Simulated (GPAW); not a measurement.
# Where the electrons go in monolayer SnSeS

Monolayer SnSeS (SnS₂ with one face made of Se), with a = 3.779 Å in the plane. Plotted is the PBE density from GPAW (a 600 eV cutoff and 8 × 8 × 1 k-points) minus the superposed densities of free spherical atoms, in a plane that holds the shortest Sn–S distance. The cell and the atoms were relaxed with PBE first. Red marks more electrons than in the free atoms, blue fewer; grey discs hide the 0.65 Å about each nucleus in or near the plane.

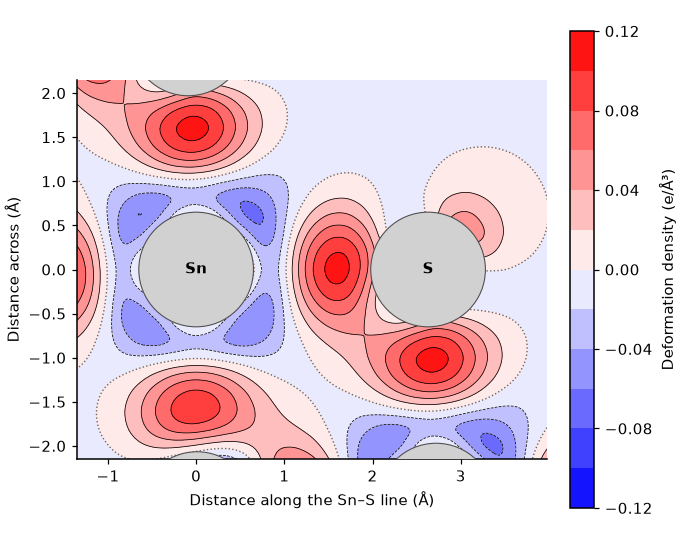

## Questions

1. Does electron density gather or thin out halfway between Sn and S?
2. By how much does the density change from one colour step to the next?

## Answers

1. It gathers: the map stands at 0.083 e/Å³ there.
2. By 0.02 e/Å³.

Such a ridge between two nuclei is what a covalent bond looks like: electrons are shared there. Summed over the region nearest to each atom, the charges are S −0.19 e, Se −0.14 e and Sn +0.33 e (positive: electrons lost).

Values given without a source come from calculations.

The run (GPAW, SCF and density, PBE, SnSeS, 3 atoms, k-mesh 8×8×1, cutoff 600 eV) took 9.8 s on 4 MPI ranks of Arm Neoverse V1, shared host.
